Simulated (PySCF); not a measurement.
C₅H₁₀O

Input file:

```
{"job": {"xc": "PBE0", "basis": "pcSseg-1", "solvent": "chloroform", "kind": "nmr", "pop": true}, "charge": 0, "multiplicity": 1}
C      2.316296     0.170855     0.380243
C      1.685760     0.258921    -0.797357
O      0.371128     0.296438    -1.056789
C     -0.557361     0.254118     0.020454
C     -1.860904    -0.251857    -0.560371
C     -0.692614     1.624627     0.661904
H      3.405894     0.131049     0.385430
H      1.804488     0.134049     1.342958
H      2.250972     0.302614    -1.733670
H     -0.190126    -0.473351     0.768445
H     -1.722705    -1.242983    -1.015388
H     -2.629336    -0.328386     0.222692
H     -2.223214     0.436980    -1.338713
H      0.275722     1.995871     1.025280
H     -1.387645     1.584307     1.513901
H     -1.084320     2.346033    -0.071523
```

Launched as:

```sh
OMP_NUM_THREADS=1 python ens_run.py task.json out
```

Geometry: PBE0-D3(BJ)/def2-SVP.

All numbers below come from PBE0/pcSseg-1, SCF density, in a chloroform solvent model, non-relativistic (PySCF).

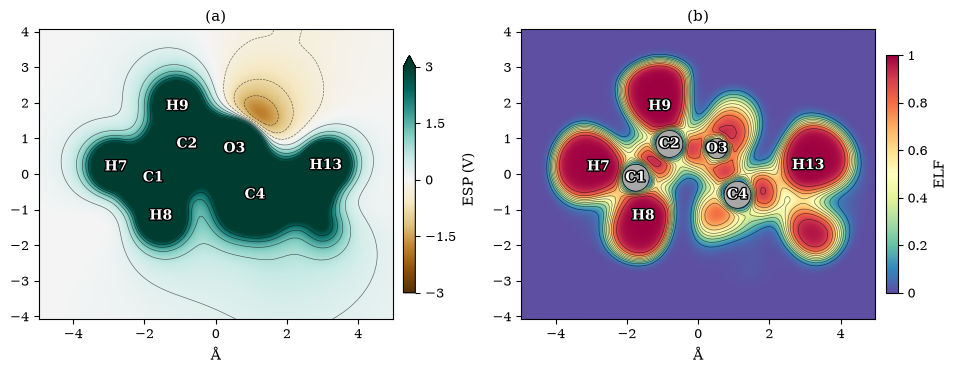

Figure 1. (a) electrostatic potential; (b) ELF on the plane of atoms C2, C1 and H7. Grey discs cover the atomic cores in the ELF map.

Describe what can be read from this map.

The plane passes through C, O and H nuclei.
C–C (1.34 Å): the ELF peaks at about 0.95 between the atoms (a short, multiple covalent bond).
C–O (1.34 Å): the ELF peaks at about 0.90 between the atoms; a polar covalent bond.
C–H (1.09 Å): the ELF climbs to about 1 towards the hydrogen, as it does in any bond to H (a covalent bond by its length).
C–O (1.42 Å): the ELF peaks at about 0.90 between the atoms (a shared but strongly polarised pair).
The ELF also peaks beside O3, away from the bonds: lone-pair regions.
In this plane, outside the dense part of the molecule, the potential is most negative (−1.8 V) near O3.

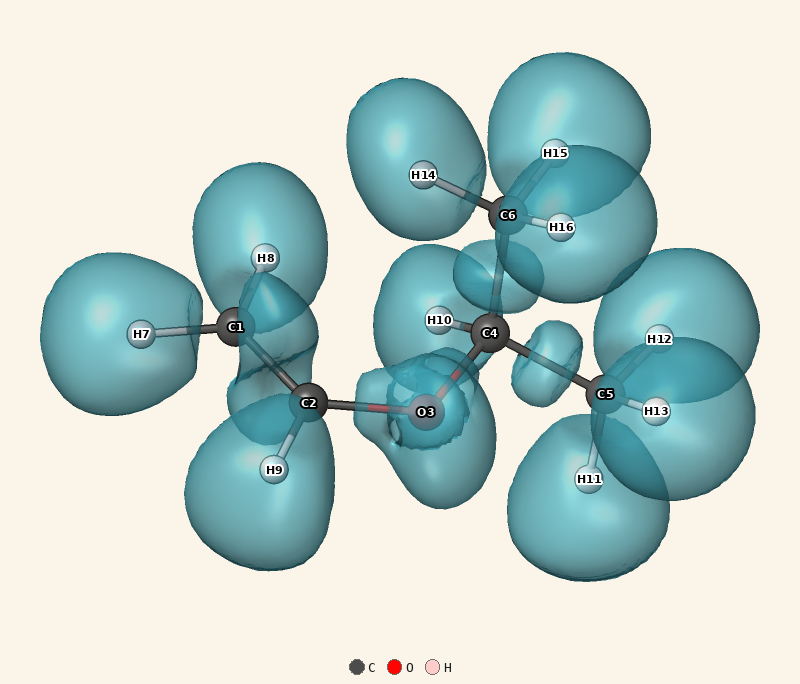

Figure 2. Isosurface of the electron localisation function at 0.75 (cyan), seen at a tilt. Core shells and regions of very low density are left out.

What do the ELF domains correspond to?

At this value the surface marks out three regions between bonded C–C atoms (shared pairs), ten regions around hydrogen nuclei and one region on O in which the atom's valence shell and bonds are merged.

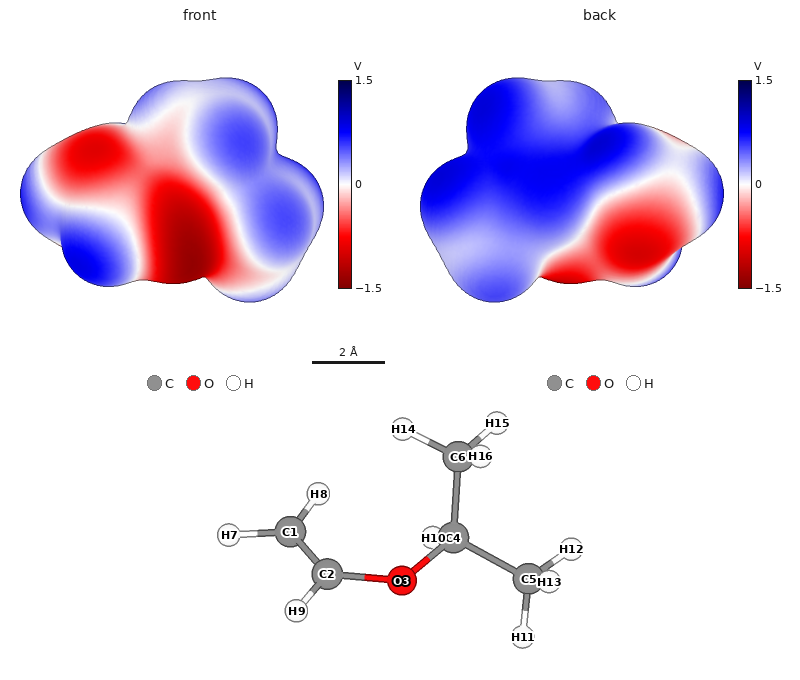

Figure 3. The molecular electrostatic potential painted on the density surface at 0.002 e/bohr³, seen from the front and from behind; the colour scale runs from red (negative) to blue (positive). The bare structure is drawn below in the same view.

Describe the electrostatic potential map.

The most negative region (about −1.3 V) lies over O3, the most positive (about +0.9 V) over H8, H12 and H15. O3 is a likely acceptor of a hydrogen bond.

What dipole moment does the calculation give?

Its dipole moment is 1.31 D.

Time and hardware: the PBE0/pcSseg-1 NMR shielding run behind this (16 atoms in its input) needed 17 s on one thread of Arm Neoverse V2, with a peak memory of 0.87 GiB. The host was shared with other jobs.
